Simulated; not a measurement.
```xyz
5
charge 0, multiplicity 1
Si   -0.0469    0.2366    1.0309
Cl   -0.9035   -1.4220    0.1752
H    -0.3519    0.2290    2.4799
H    -0.6165    1.4438    0.3898
H     1.4162    0.1769    0.8109
```

What structure does this define?

The molecule is ClH₃Si. This geometry has C3v symmetry. Coordination: 1 Si tetrahedral.

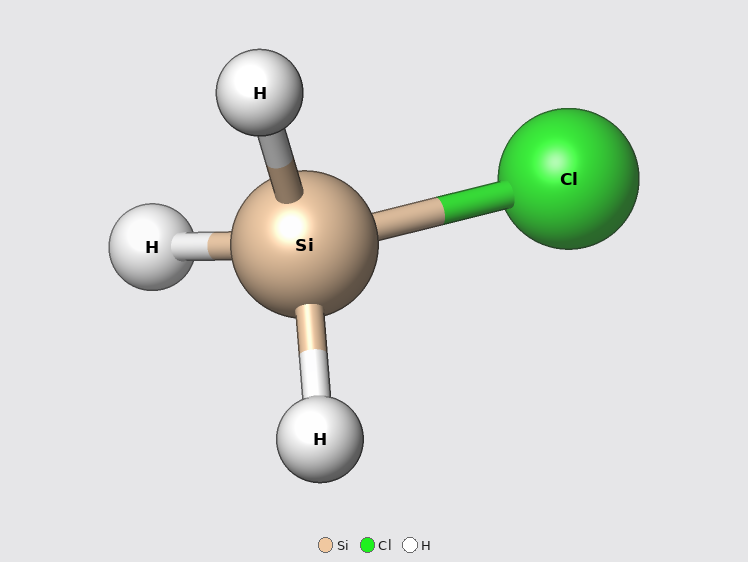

The picture comes from a calculation with the program.

The run behind this (5 atoms in its input) took 1.8 s on 4 threads of Intel Xeon Platinum 8259CL. The host was shared, so the time is rough. The program was a development build.
